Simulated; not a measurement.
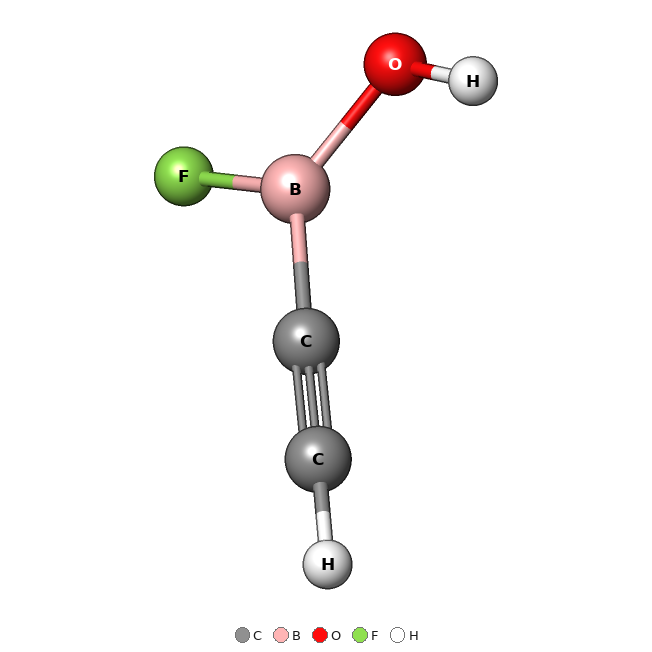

Starting geometry of the run.

Input file:

```yaml
crystal:
  periodic: [false, false, false]
  atoms:
    - {symbol: C, position_ang: [0.617958, -0.216488, 1.703173]}
    - {symbol: C, position_ang: [0.222450, 0.116562, 0.615594]}
    - {symbol: B, position_ang: [-0.283265, 0.497437, -0.779974]}
    - {symbol: O, position_ang: [-0.579038, -0.417324, -1.724751]}
    - {symbol: F, position_ang: [-0.445472, 1.771700, -1.097388]}
    - {symbol: H, position_ang: [0.968763, -0.499126, 2.669324]}
    - {symbol: H, position_ang: [-0.440096, -1.320761, -1.431577]}
basis:
  gaussian: {orbitals: def2-SVP}
hamiltonian: {xc: {name: BLYP}, dispersion: d3bj}
md: {timestep: 0.5 fs, n_steps: 30, ensemble: nve, temperature: 700, initial_velocities: maxwell_boltzmann, seed: 325}
```

It was started with:

```sh
dft run in.yaml --threads 2 --pin off --events-out ev --progress --plain --max-ram 4352MiB
```

What the program printed (its end):

```
mean field -7540.61192792 eV, -277.1123771406 hartree, gradient 1.4e-5 eV, S^2 0.000000; 1 other end points of the search recorded, 0 dependent functions left out
the calculation of the forces begins
reference -7540.61220468 eV, -277.1123873114 hartree; 18, 18 occupied and 62, 62 virtual orbitals, 877 factors
md step    30: t =    15.00 fs  T =   325.2 K  F+E_penalty+E_count = -7540.83143361 eV  E_kin = 0.210163 eV  conserved = -7540.62127106 eV  (28 SCF iters, 3 dispersion substeps)
Total energy: -7540.83171037 eV, -277.1204539969 hartree
Atom 0 at     0.621196    -0.310065     1.768679 Å, force     0.349080    -0.287283     2.697370 eV/Å
Atom 1 at     0.317796     0.118004     0.683681 Å, force    -1.178119     1.273955    -3.811597 eV/Å
Atom 2 at    -0.239198     0.545189    -0.760585 Å, force    -0.425165    -1.581827    -0.695813 eV/Å
Atom 3 at    -0.613759    -0.403506    -1.740806 Å, force     0.472514     1.941253     1.100621 eV/Å
Atom 4 at    -0.495122     1.786141    -1.186651 Å, force     0.350048     0.229728     0.751536 eV/Å
Atom 5 at     0.757809    -0.438495     2.844170 Å, force     0.199887    -0.299680    -0.413172 eV/Å
Atom 6 at    -0.389536    -1.287141    -1.468981 Å, force     0.231754    -1.276146     0.371055 eV/Å
Dipole moment:     0.133999    -0.408028     0.341575 e Å
```

The calculation finished and met its thresholds.

The calculation behind this (7 atoms in its input) took 26 s of wall time on 2 threads of Arm Neoverse V2. The host was shared, and the program was a development build.
